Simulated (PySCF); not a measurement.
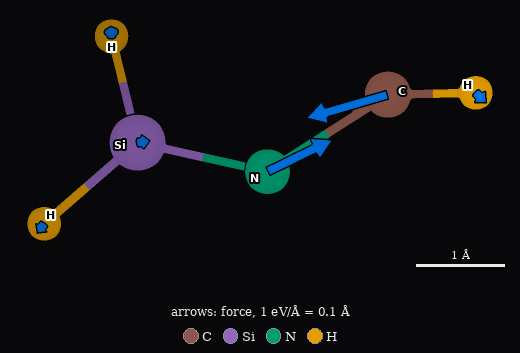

Starting geometry of CH$_{3}$NSi with the computed forces as blue arrows. Style: ball-and-stick. Shown at a tilt.

The calculation used RKS PBE-D4/def2-SVP, density fitting (PySCF 2.14.0). 

### What follows when this structure is relaxed?

It isn't relaxed: the largest force vector, on the C atom, is 9.87 eV/Å. The final displacements have little in common with the starting forces (cosine between the two patterns 0.26). The largest moves after the best rigid fit, 0.66 Å, are those of Si and H atoms. By element the largest moves are Si 0.66 Å, H 0.66 Å, N 0.58 Å, C 0.39 Å. Some distances before and after: C–N 1.645 → 1.179 Å, N–Si 1.691 → 1.843 Å, H–Si 1.420 → 1.530 Å, C–H 1.078 → 1.091 Å. Among the angles between lasting bonds that change: C–N–Si 132.1° → 169.7°, N–Si–H 123.6° → 93.1°, N–Si–H 122.3° → 93.0°. After 39 geometry steps the energy has fallen by 5.212 eV. The run took 3.4 min on 2 threads of Oxide Virtual Turin-like, on a shared host.
